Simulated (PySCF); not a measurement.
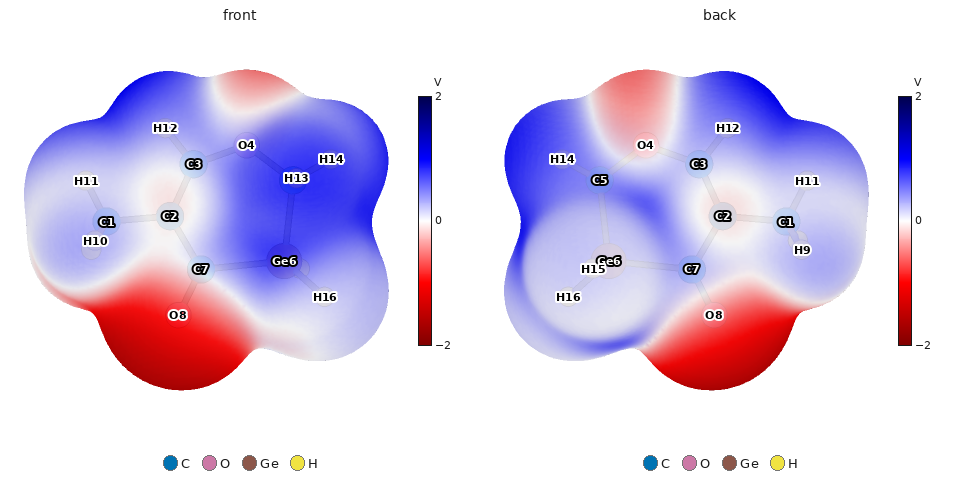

The picture shows: C$_{5}$H$_{8}$GeO$_{2}$ (SMILES CC1=CO[CH2][GeH2][C]1=O). The electrostatic potential painted on the density surface at 0.001 e/bohr³, seen from the front and from behind; red is negative and blue positive.

Geometry: GFN2-xTB.

Method: PBE0/def2-SVPD, SCF density, gas phase in PySCF.

```xyz
16

C     2.4286   -0.0173   -0.2883
C     0.9339   -0.0739   -0.1237
C     0.3286   -1.2725    0.0358
O    -0.9250   -1.6477    0.2742
C    -1.9193   -0.7070    0.6684
Ge   -1.7446    1.0585   -0.2370
C     0.2568    1.2111   -0.1957
O     0.8387    2.2709   -0.2919
H     2.6795    0.4814   -1.2230
H     2.8605    0.5735    0.5181
H     2.8691   -1.0103   -0.2801
H     0.9469   -2.1654   -0.0256
H    -1.8260   -0.5594    1.7543
H    -2.8707   -1.2106    0.4943
H    -2.3308    0.9999   -1.6239
H    -2.5340    2.0777    0.5328
```

Describe the electrostatic potential map.

Answer. The most negative region (about −1.6 V) lies over O8, the most positive (about +1.0 V) over H12. O8 is a likely acceptor of a hydrogen bond.

Cost: the TDDFT PBE0/def2-SVPD run behind this (16 atoms in its input) took 2.1 min (wall time) on one thread of Arm Neoverse N1, with a peak memory of 0.98 GiB. The host was shared with other jobs.
